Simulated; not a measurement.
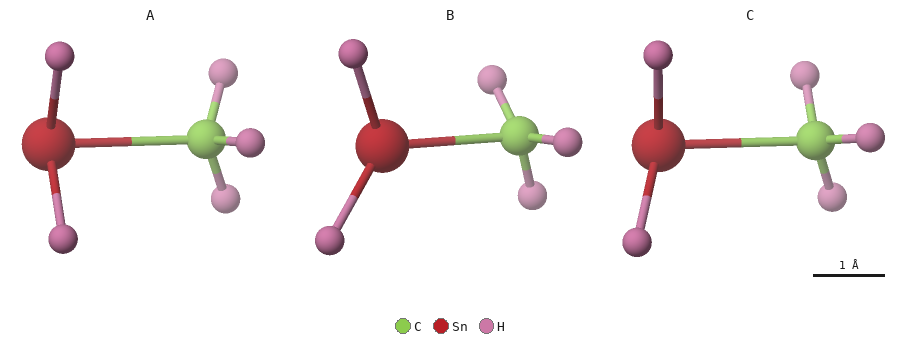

3 geometries from one relaxation of CH5Sn (charge −1), in shuffled order. The picture is a ball-and-stick view, seen from a free direction.

Theory: RKS PBE-D4/def2-SVPD. Settings: force threshold 0.03 eV/Å; at most 250 steps.

Q: Order the frames from highest to lowest energy.

A: B, C, A. They are steps 0, 2, 7, at +1.762 eV, +0.240 eV relative to the last. The largest move after the best rigid fit is that of the Sn atom, 0.53 Å. By element the largest moves are Sn 0.53 Å, H 0.48 Å, C 0.19 Å. Near-neighbour distances that change, for instance: C–Sn 2.079 → 2.297 Å, H–Sn 1.750 → 1.829 Å, C–H 1.060 → 1.111 Å, H–Sn 1.791 → 1.830 Å. Bond angles that change, for instance: C–Sn–H 128.2° → 93.0°, H–C–H 135.6° → 108.3°, Sn–C–H 84.1° → 110.0°. Over 7 geometry steps the energy falls by 1.762 eV. Largest force component: 4 eV/Å at the start, 0.0073 eV/Å at the end.

The run behind this (7 atoms in its input) took 10 s (wall time) on 2 threads of Arm Neoverse V2. The command was `dft run in.yaml --threads 2 --pin off --events-out ev --progress --plain --max-ram 4352MiB`. The host was shared with other jobs. The program was a development build.
